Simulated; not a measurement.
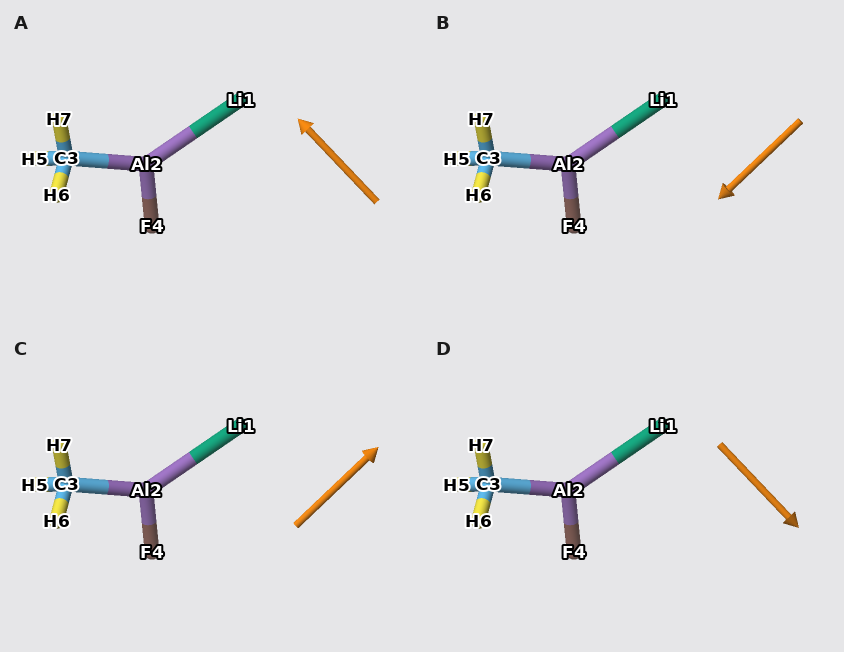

The same molecule four times, each with an arrow. Computed geometry: PBE0-D4/def2-TZVP optimisation. No frequency run is at hand to confirm it as a minimum. Method: RKS PBE0-D4/def2-TZVP.

Which arrow points along the dipole moment, from the negative to the positive end?

Answer. C. The dipole moment is 6.86 D; it points from the side of H5, H6 to the side of Li1 (the outermost atoms at the two ends).

Cost: the PBE0-D4/def2-TZVP run behind this (7 atoms in its input) took 14 s of wall time on 2 threads of Arm Neoverse V2. The host was shared, so the time is rough. The program was a development build.
